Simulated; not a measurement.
# States layer by layer in Rb/W(100)

The density of states of Rb/W(100), projected onto the atoms of each layer (PBE, 5 × 5 k-points in the plane). Symbols along the top name the layers, the dashed line is the Fermi level. The brightest or darkest 1 % of values share one colour.

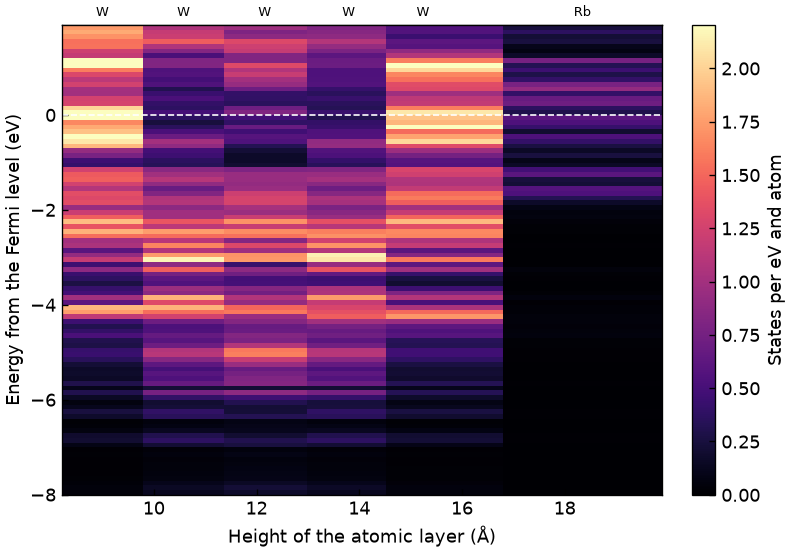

The filled Rb states in this window gather around −1.5 eV: 52 % of them lie within 0.75 eV of it. Within 1 eV of the Fermi level the W layers at 9.0 and 15.2 Å have the most states, 1.57 per eV and atom, and the Rb layer at 18.3 Å the fewest, 0.44. There is one Rb atom to 20.0 Å² of surface. Rb sits on the upper face alone, in hollows; whether it would rather sit elsewhere isn't told here. The lower face is bare. Only some of the empty bands were computed, so the map stops below the last of them and may lack states near its top. Spin–orbit coupling is left out.

The run (relaxation of atoms and DOS, PBE, RbW10, 22 atoms, k-mesh 5×5×1, cutoff 420 eV) took 5.1 min on 4 threads of Arm Neoverse V1, shared host.
